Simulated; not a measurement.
C₂H₃AlClF (SMILES C=[C](F)[AlH][Cl])

```csv
atom,x (Å),y (Å),z (Å)
C,-0.2702,0.4711,1.3235
C,0.5527,-0.0571,0.4051
F,1.8305,-0.3522,0.7725
Al,0.0749,-0.4487,-1.4512
Cl,-1.9144,0.0066,-1.9808
H,0.0626,0.6683,2.3489
H,-1.2995,0.7128,1.0465
H,1.0557,-1.0579,-2.5204
```

Method: RKS r2SCAN/def2-SVP.

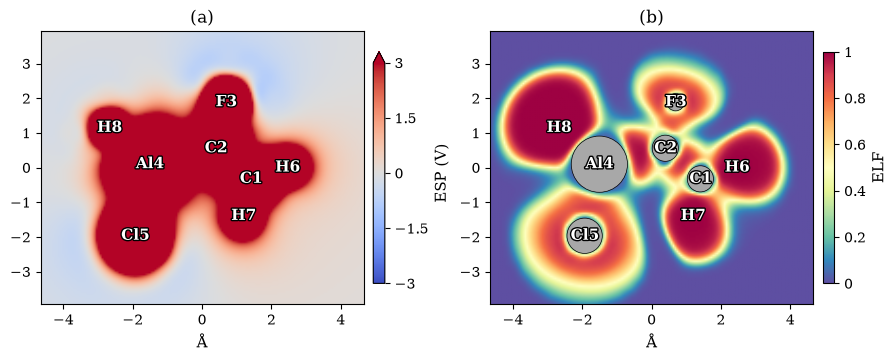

Figure 1. (a) molecular electrostatic potential; (b) ELF on the molecular plane. Grey discs cover the atomic cores in the ELF map.

**Interpret the plot.**

Atoms in the plane: C, F, Al, Cl and H. C–C (1.34 Å): the ELF peaks at about 0.95 between the atoms; a multiple bond. C–F (1.36 Å): the ELF peaks at about 0.85 between the atoms (a polar covalent bond). C–Al (1.96 Å): the ELF peaks at about 1 in the valence shell of C, 0.7 Å from its nucleus, and is about 0.90 at the midpoint. Al–Cl (2.11 Å): the ELF peaks at about 0.90 in the valence shell of Cl, 0.8 Å from its nucleus, and is about 0.80 at the midpoint. C–H (1.09 Å): the ELF climbs to about 1 towards the hydrogen, as it does in any bond to H (an ordinary covalent bond to hydrogen). The ELF also peaks beside Cl5 and F3, away from the bonds: lone-pair regions. In this plane, outside the dense part of the molecule, the potential is most negative (−0.8 V) near F3.

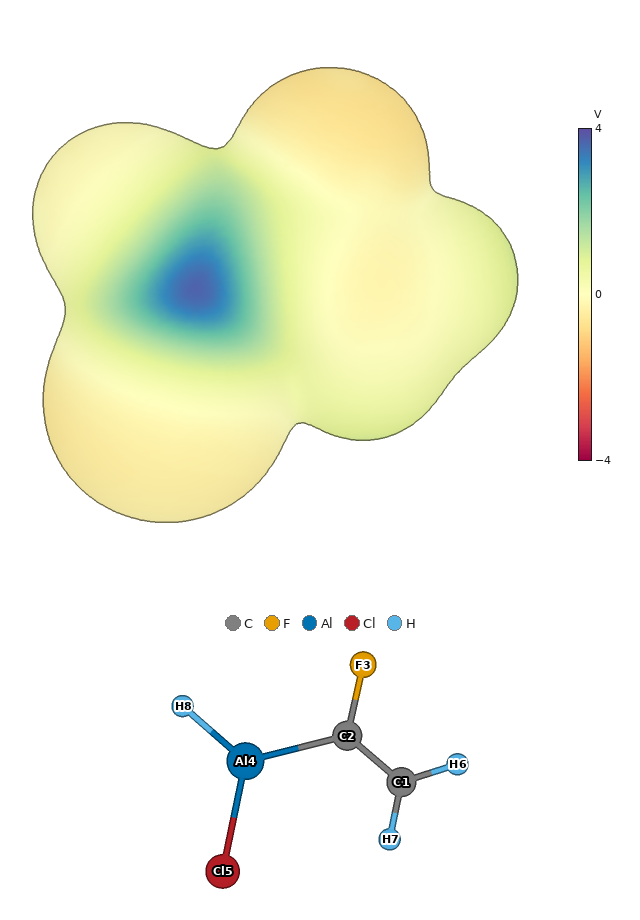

Figure 2. The molecular electrostatic potential painted on the density surface at 0.002 e/bohr³, seen across its widest extent; the colour scale runs from red (negative) to blue (positive). The bare structure is drawn below in the same view.

**Which sites attract a positive test charge, and which a negative one?**

A positive charge is drawn to the negative regions and a negative charge to the positive ones. The most negative region (about −0.7 V, or −16 kcal/mol for a unit charge) lies over F3, the most positive (about +3.6 V, or +83 kcal/mol for a unit charge) over Al4.

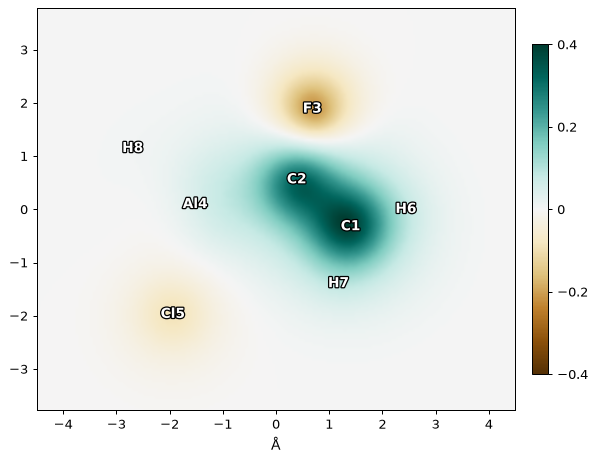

Figure 3. One frontier orbital on a plane 0.8 Å above the molecular plane (values in Å⁻³ᐟ²; the overall sign is arbitrary).

**Which orbital is it: HOMO or LUMO?**

The HOMO, at −6.84 eV. Its weight (Hirshfeld) is mainly on C1 (about 40 %), C2 (about 30 %) and F3 (about 20 %); it changes sign across the molecular plane (π type); π-bonding across C1–C2; π-antibonding (a node) across C2–F3.

Time and hardware: the r2SCAN/def2-SVP relaxation behind this (8 atoms in its input) took 23 s on 2 threads of Arm Neoverse V2, with a peak memory of 0.16 GiB. Launch command: `dft run input.yaml --threads 2 --pin off --max-ram 3072MiB --backend cpu --events-out ev --progress --plain --runs-dir out`. The host was shared with other jobs. The program was a development build.
